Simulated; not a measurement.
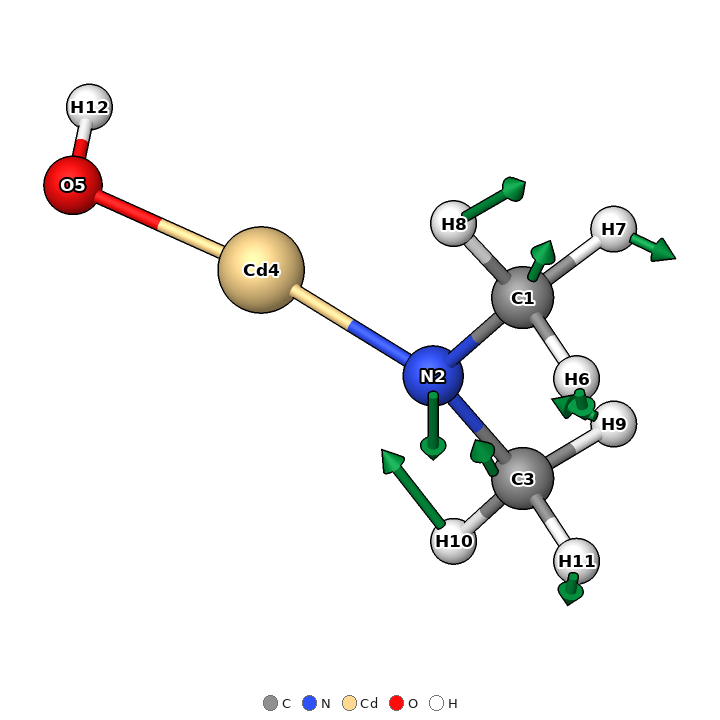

The arrows show one normal mode. Harmonic vibrations computed with RKS PBE0-D4/def2-TZVP, core potentials on Cd at a stationary point of the same level.

### At what wavenumber does it lie?

1232 cm⁻¹; it is mode 16 of 30 counted from the lowest.

Timing: a run of the PBE0-D4/def2-TZVP vibrational analysis behind this (12 atoms in its input) took 2.7 min of wall time on 4 threads of Arm Neoverse V2. The host was shared with other jobs. The program was a development build.
